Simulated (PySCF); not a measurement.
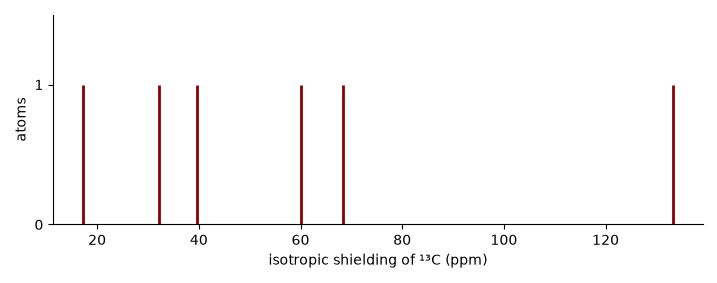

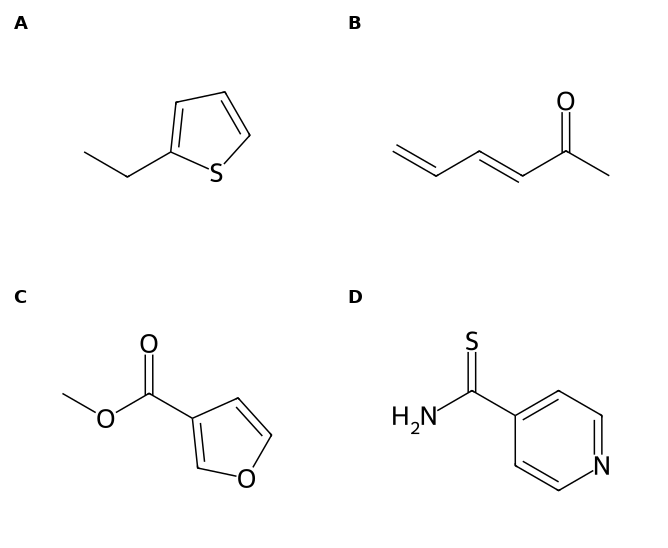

The sticks are computed shieldings of one of the molecules, for one fixed geometry (GFN2-xTB) with near-equal lines merged to their mean. Low shielding means a high chemical shift. Method: GIAO PBE0/pcSseg-1 NMR shielding, non-relativistic, gas phase (PySCF 2.14.0).

Question: Which molecule gives this pattern?

Answer: C, `COC(=O)c1ccoc1`. Its 6 C atoms give lines at 17.2, 32.2, 39.7, 60.0, 68.3, 133.3 ppm.

Time and hardware: 4 timed runs behind this (PBE0/pcSseg-1 NMR shielding; inputs of 15 atoms) took 18 to 34 s of wall time each, on one thread (processor not recorded).
